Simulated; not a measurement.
## Run report: C₂H₆AlF, frequency calculation

C₂H₆AlF, computed with MP2/6-31G*, RHF.

The geometry was optimised with MP2/6-31G*. Figures and captions count atoms from 1; the log counts them from 0 in places.

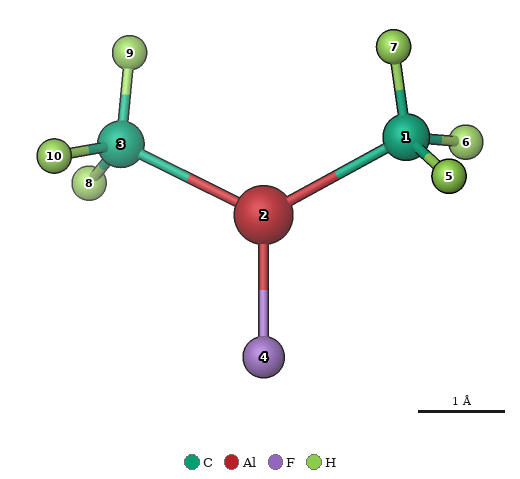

*The structure (ball-and-stick view, seen at a tilt; atoms are numbered from 1 in the order of the input). Sticks mark near contacts.*

Bond lengths as drawn: Al–C 1.96 Å, Al–F 1.67 Å and C–H 1.09 to 1.10 Å.

## Input
```yaml
crystal:
  periodic: [false, false, false]
  atoms:
    - {symbol: C, position_ang: [-0.556085, 1.428094, -0.866012]}
    - {symbol: Al, position_ang: [-0.363851, -0.431653, -0.289049]}
    - {symbol: C, position_ang: [0.858744, -1.115786, 1.076780]}
    - {symbol: F, position_ang: [-1.356243, -1.555960, -1.032457]}
    - {symbol: H, position_ang: [-0.710919, 1.501942, -1.946725]}
    - {symbol: H, position_ang: [-1.429267, 1.889629, -0.390663]}
    - {symbol: H, position_ang: [0.313832, 2.037821, -0.605061]}
    - {symbol: H, position_ang: [0.325453, -1.714121, 1.822680]}
    - {symbol: H, position_ang: [1.389231, -0.317427, 1.603450]}
    - {symbol: H, position_ang: [1.612306, -1.773939, 0.630256]}
basis:
  gaussian: {orbitals: "6-31G*"}
correlation: {method: mp2}
phonons: {temperatures: {t_min: 298.15, t_max: 298.15, t_step: 1}}
```

Run on 1 thread of Arm Neoverse V2, 24 GiB of memory available, shared host.

Command:
```bash
dft run molecule.yaml --threads 1 --pin off --max-ram 3480MiB --events-out events.jsonl --progress --plain --runs-dir runs
```

## The program's output
```
Functional definition: HF
  name "HF"
  exchange = exact_x
  correlation = 0
these checks for a lower state are left out or cut short: cluster_reference
836 factors; integrals over basis functions are off by at most 4.2e-4 eV
mean field evaluation 1: about -11443.7422 eV, gradient 3.7e1 eV
mean field evaluation 2: about -11443.7754 eV, gradient 3.7e1 eV
mean field evaluation 4: about -11446.7168 eV, gradient 2.8e0 eV
mean field evaluation 8: about -11446.7475 eV, gradient 1.1e-4 eV
mean field -11446.74745462 eV, -420.6602100732 hartree, gradient 3.0e-6 eV, S^2 0.000000; 0 other end points of the search recorded, 0 dependent functions left out
8 core orbitals not correlated: weight in the atoms' cores, before any rotation towards them, 1.000 or more for the frozen orbitals, at most 0.000 for the correlated occupied ones
reference -11446.74745462 eV, -420.6602100732 hartree; 12, 12 occupied and 56, 56 virtual orbitals, 836 factors
second order -13.37262019 eV of doubles, -0.00000000 eV of singles
the calculation of the forces begins
these checks for a lower state are left out or cut short: starts, cluster_reference, orbital_swaps, neighbouring_geometries, increment
836 factors; integrals over basis functions are off by at most 4.2e-4 eV
mean field evaluation 16: about -11446.7472 eV, gradient 5.4e-5 eV
mean field -11446.74720872 eV, -420.6602010364 hartree, gradient 2.6e-6 eV, S^2 0.000000; 0 other end points of the search recorded, 0 dependent functions left out
[... from here on the field's lines of each further geometry are left out, up to the last ...]
8 core orbitals not correlated: weight in the atoms' cores, before any rotation towards them, 1.000 or more for the frozen orbitals, at most 0.000 for the correlated occupied ones
reference -11446.74773268 eV, -420.6602202916 hartree; 12, 12 occupied and 56, 56 virtual orbitals, 836 factors
second order -13.37231364 eV of doubles, -0.00000000 eV of singles
the calculation of the forces begins
these checks for a lower state are left out or cut short: starts, cluster_reference, orbital_swaps, neighbouring_geometries, increment
836 factors; integrals over basis functions are off by at most 4.2e-4 eV
mean field -11446.74711872 eV, -420.6601977292 hartree, gradient 1.2e-6 eV, S^2 0.000000; 0 other end points of the search recorded, 0 dependent functions left out
8 core orbitals not correlated: weight in the atoms' cores, before any rotation towards them, 1.000 or more for the frozen orbitals, at most 0.000 for the correlated occupied ones
reference -11446.74711872 eV, -420.6601977292 hartree; 12, 12 occupied and 56, 56 virtual orbitals, 836 factors
second order -13.37292935 eV of doubles, -0.00000000 eV of singles
the calculation of the forces begins
Total energy: -11460.12007481 eV, -421.1516448008 hartree
Atom 0 at    -0.556085     1.428094    -0.866012 Å, force    -0.000044    -0.000259    -0.000112 eV/Å
Atom 1 at    -0.363851    -0.431653    -0.289049 Å, force    -0.000397     0.000296    -0.000005 eV/Å
Atom 2 at     0.858744    -1.115786     1.076780 Å, force     0.000372     0.000244     0.000129 eV/Å
Atom 3 at    -1.356243    -1.555960    -1.032457 Å, force    -0.000461     0.000117     0.000524 eV/Å
Atom 4 at    -0.710919     1.501942    -1.946725 Å, force     0.001090     0.000037    -0.000177 eV/Å
Atom 5 at    -1.429267     1.889629    -0.390663 Å, force    -0.000764    -0.000238    -0.000891 eV/Å
Atom 6 at     0.313832     2.037821    -0.605061 Å, force    -0.000291     0.000302     0.001012 eV/Å
Atom 7 at     0.325453    -1.714121     1.822680 Å, force     0.000162    -0.000008     0.000121 eV/Å
Atom 8 at     1.389231    -0.317427     1.603450 Å, force     0.000428    -0.000294    -0.000238 eV/Å
Atom 9 at     1.612306    -1.773939     0.630256 Å, force    -0.000094    -0.000198    -0.000363 eV/Å
Dipole moment:     0.221145     0.251126     0.167047 e Å
Vibrations: 23.31 35.04 174.19 217.22 228.37 553.23 610.33 670.58 741.56 749.55 752.40 890.85 1318.99 1320.88 1518.52 1519.76 1523.46 1523.88 3095.99 3097.11 3181.61 3182.48 3198.02 3199.43 cm⁻¹, zero-point energy 2.065997 eV
Checks for a lower state left out: cluster_reference
```

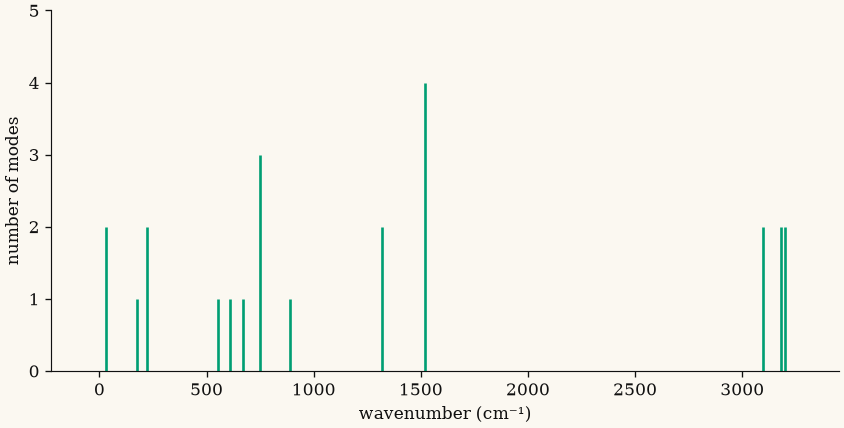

*Harmonic vibrational wavenumbers from the force constants; neighbouring modes closer than 14 cm⁻¹ are counted in one stick.*

24 modes from 23 to 3199 cm⁻¹, none imaginary.

## Results in brief

| quantity | value |
| --- | --- |
| outcome | converged |
| total energy | −421.151645 hartree |
| SCF energy | −420.660210 hartree |
| MP2 energy | −421.151645 hartree |
| correlation energy | −0.491435 hartree |
| basis functions | 76 |
| largest force | 0.001 eV/Å |
| SCF solution under orbital rotations | stable |
| zero-point energy | 0.075924 hartree |
| wavenumbers, lowest and highest | 23 and 3199 cm⁻¹ |
| wall time | 1.8 min |
| peak memory | 0.15 GiB |
